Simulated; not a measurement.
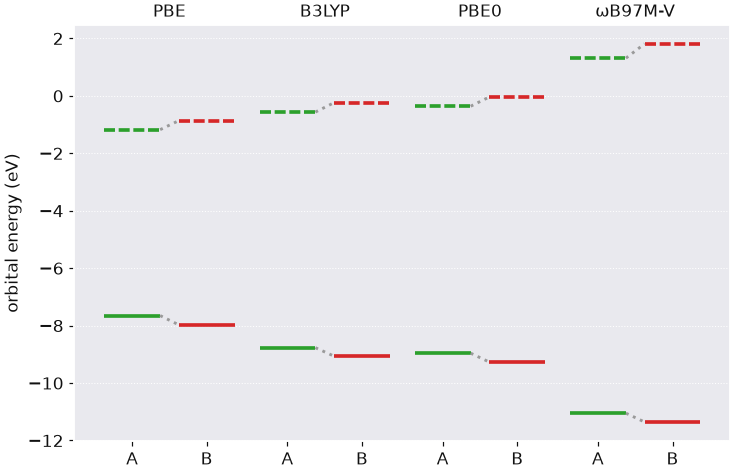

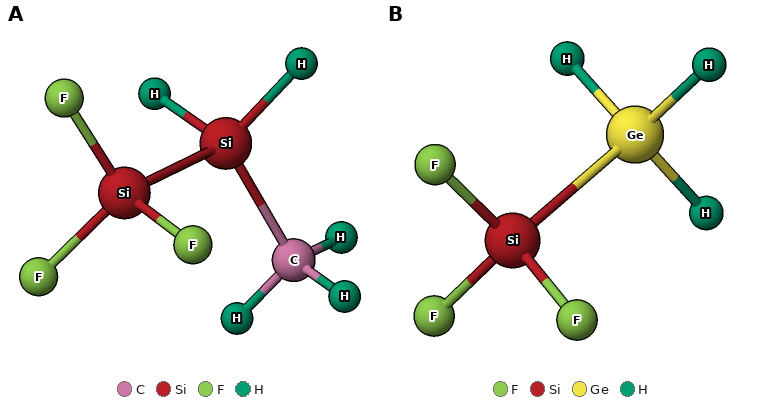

One change: A, CH₅F₃Si₂ (SMILES C[SiH2][Si](F)(F)F), becomes B, GeSiH₃F₃ (SMILES F[Si](F)(F)[GeH3]). CH₅Si (bound through Si) on Si is replaced by GeH₃. HOMO (solid) and LUMO (dashed) computed in def2-TZVPP at PBE0-D4/def2-TZVP geometries, both minima by their frequencies, gas phase. Empty levels above zero depend strongly on the basis.

Question: What does the change do to HOMO and LUMO?

Answer: PBE: the HOMO falls by 0.32 eV, the LUMO rises by 0.31 eV, and the separation goes from 6.47 to 7.11 eV. B3LYP: the HOMO falls by 0.29 eV, the LUMO rises by 0.33 eV, and the separation goes from 8.20 to 8.82 eV. PBE0: the HOMO falls by 0.31 eV, the LUMO rises by 0.32 eV, and the separation goes from 8.60 to 9.23 eV. ωB97M-V: the HOMO falls by 0.31 eV, the LUMO rises by 0.50 eV, and the separation goes from 12.36 to 13.17 eV.

Question: Do the functionals agree on the effect?

Answer: They agree on the direction for both levels; the HOMO shift lies between −0.32 and −0.29 eV and the LUMO shift between 0.31 and 0.50 eV, while the separations themselves differ by up to 6.1 eV between functionals.
